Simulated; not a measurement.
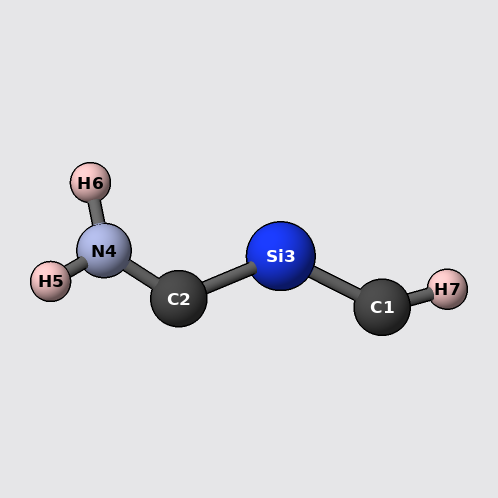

The questions are on Mulliken charges. The geometry was computed by an optimisation with PBE-D4/def2-SVP. No frequency run is at hand to confirm it as a minimum. Method: RKS PBE-D4/def2-SVP.

Give the Mulliken charges atom by atom.

| atom | value (e) |
| --- | --- |
| C1 | −0.23 |
| C2 | −0.22 |
| Si3 | 0.10 |
| N4 | −0.03 |
| H5 | 0.17 |
| H6 | 0.14 |
| H7 | 0.07 |

Mulliken values depend strongly on the basis set and can even reverse the polarity of a bond.

The run behind this (7 atoms in its input) needed 33 s of wall time on 2 threads of Arm Neoverse V2. The host was shared, and the program was a development build.
